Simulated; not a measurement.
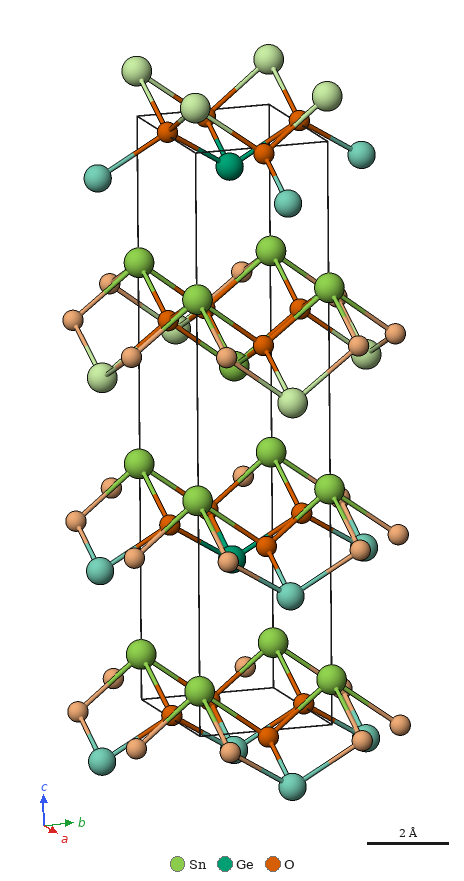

The figure gives a ball-and-stick picture of the atoms, viewed slightly off an axis. The edges of the conventional unit cell are marked. Bonded atoms from the next cells complete the picture, in fainter colours.

Sn$_{2}$GeO$_{3}$, space group Pm (No. 6), a = 4.150 Å, b = 3.516 Å, c = 14.910 Å, α = 90.00°, β = 91.21°, γ = 90.00°. The structure comes from a structure type filled with these elements by a generator (whether the compound takes this form wasn't checked). Earlier steps of the study, as a rule a relaxation of our own, may have changed the cell and positions, so they can lie some per cent off the listed ones. It was run through an electronic-structure code as a DFT input.

This one geometry was computed with an electronic-structure code (DFT, plane waves, PAW) at three levels of theory: LDA, r2SCAN and PBE.

Question: Which level gives the highest pressure at this volume, and what does that say about its equilibrium volume?

Answer: Highest: PBE (0.0 GPa), which points to the largest equilibrium volume. Lowest, with the smallest volume: LDA (-6.4 GPa). Levels within 0.5 GPa of each other can't be told apart.

Question: How does the band gap change with the level of theory?

Answer: PBE: a gap of 0.87 eV, indirect; LDA: a gap of 0.88 eV, indirect; r2SCAN: a gap of 1.11 eV, indirect.

Question: Collect the results in a table.

Answer:
| level | cutoff (eV) | k-mesh of the run's cell | gap (eV) | pressure (GPa) |
| --- | --- | --- | --- | --- |
| LDA | 420 | 8×8×2 | 0.88 | -6.4 |
| r2SCAN | 500 | 8×8×2 | 1.11 | -3.9 |
| PBE | 420 | 8×8×2 | 0.87 | 0.0 |

Gaps are taken on the k-mesh, the band path or extra points of each run.

Wall time of the runs with 12 atoms in the input: PBE single point, 63 s; LDA single point, 67 s; r2SCAN single point, 1.7 min. They ran on 4 threads of Intel Xeon 6975P-C (Granite Rapids). Launch command: `dft run input.yaml --threads 4 --pin off --max-ram 8192MiB --backend cpu --events-out ev --progress --plain --runs-dir out`. The times give a sense of scale, and aren't a controlled comparison. The hosts were shared with other jobs. The program was a development build.
